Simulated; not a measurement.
System: Ca wire cut from an fcc lattice along [110], 4 atoms a period.

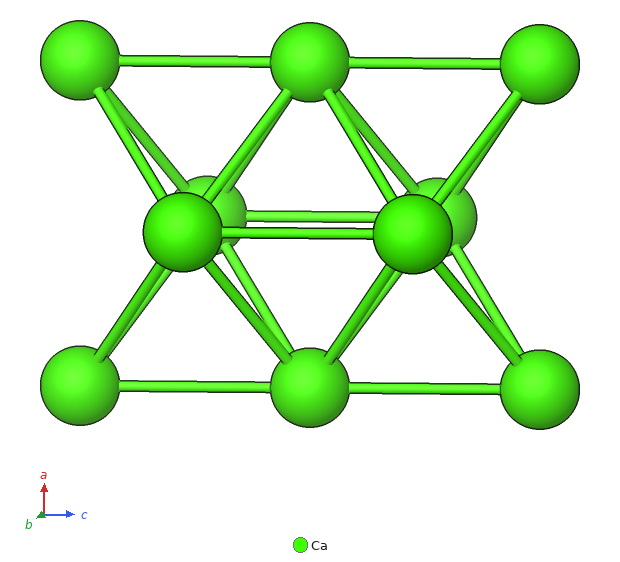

The structure (calcium green). 1×1×2 cells are drawn. Some periodic images of atoms are drawn too.

The cell holds 4 atoms: 4 Ca. Cell: a = 12.300 Å, b = 10.689 Å, c = 3.885 Å, α = 90.0°, β = 90.0°, γ = 90.0°. Vacuum lies along a and b. The structure's axis is c.

```xyz
4
Lattice="12.3000 0.0000 0.0000 0.0000 10.6890 0.0000 0.0000 0.0000 3.8849" Properties=species:S:1:pos:R:3
Ca    3.4099    5.3445    0.0000
Ca    8.8901    5.3445    0.0000
Ca    6.1500    3.5232    1.9424
Ca    6.1500    7.1658    1.9424
```

Level of theory: DFT LDA, plane waves, PAW; bands of a perfect wire at the PBE geometry. Run with cutoff 420 eV, 1×1×16 k-mesh, smearing width 0.05 eV.

Question: Give the electronic bands at this level of theory.

An even count of 40 valence electrons could fill 20 bands, but bands overlap in energy here, so the system is a metal. Of the bands kept, 2 cross the Fermi level on this path.

Electronic bands along the path, in eV, zero at the Fermi level:

```tsv
point	band 17	band 18	band 19	band 20	band 21	band 22	band 23	band 24
Γ	-3.22	-2.02	-1.56	-0.93	-0.05	0.32	0.52	0.52
Z	-0.98	-0.87	-0.14	0.07	0.14	0.56	0.58	0.67
```

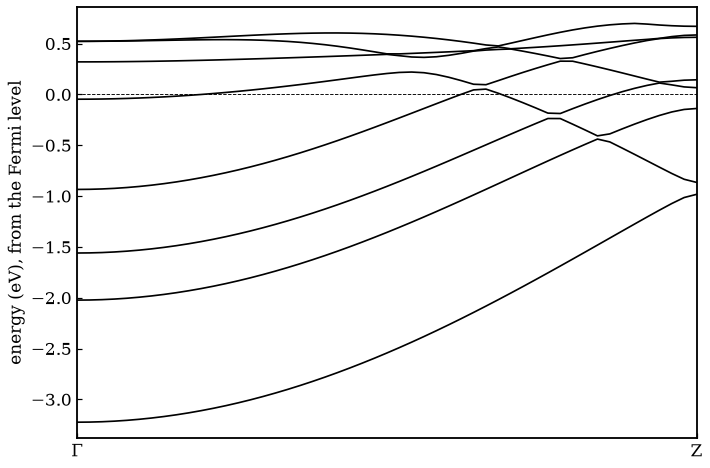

Electronic bands along the path.

The run (SCF and bands, LDA, Ca, 4 atoms, k-mesh 1×1×16, cutoff 420 eV) took 2.5 s on 8 threads of Intel Xeon Platinum 8375C at 2.90GHz (Ice Lake), shared host.

[Logs are printed without paths, hosts, clocks, repeated set-up lines and the standing remarks that a program may print on its own settings, such as how far it seeks lower states.]

[Hosts, paths, dates, database ids (printed as entryN), source tags and the programs' standing remarks are cut or masked in the printed files.]
